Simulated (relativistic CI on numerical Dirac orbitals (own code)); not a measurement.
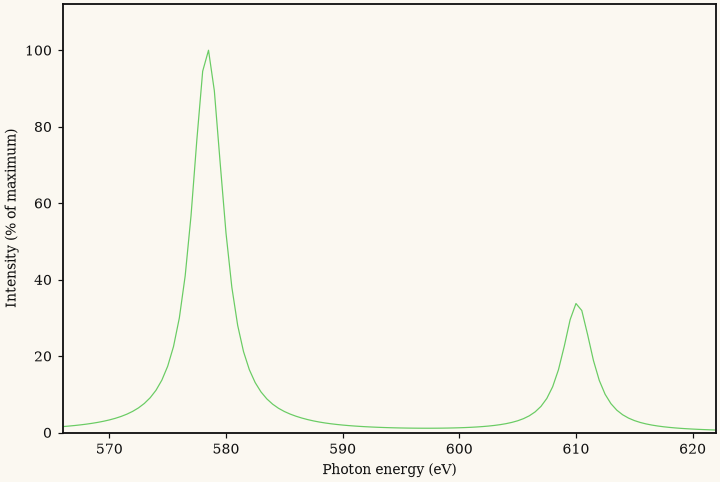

Computed core-level spectrum (absorption) of an ion of charge +3 in a field of Oh symmetry with 10Dq = 58,600 cm⁻¹. Multiplet model: relativistic Dirac–Coulomb–Breit theory, one configuration a step, Slater integrals scaled by 1, 10 K, Voigt broadening (Lorentzian 3 eV, Gaussian 0.4 eV full widths), computed with a radial Dirac CI code.

**Which element and which edge or line is it?**

M₂,₃ X-ray absorption of Ag³⁺, initial configuration [Kr] 4d⁸. The main maxima lie at 578.4 eV (100) and 610.1 eV (34), heights in % of the largest; the centroid is at 586.2 eV. The lower edge holds 0.75 of the intensity (branching ratio, edges parted at 598 eV), and the core spin-orbit splitting of the orbitals is 31.5 eV. The ground state has S = 1.00.

Known limits: free-ion energies, so absolute edge positions are off by a few eV from solids.
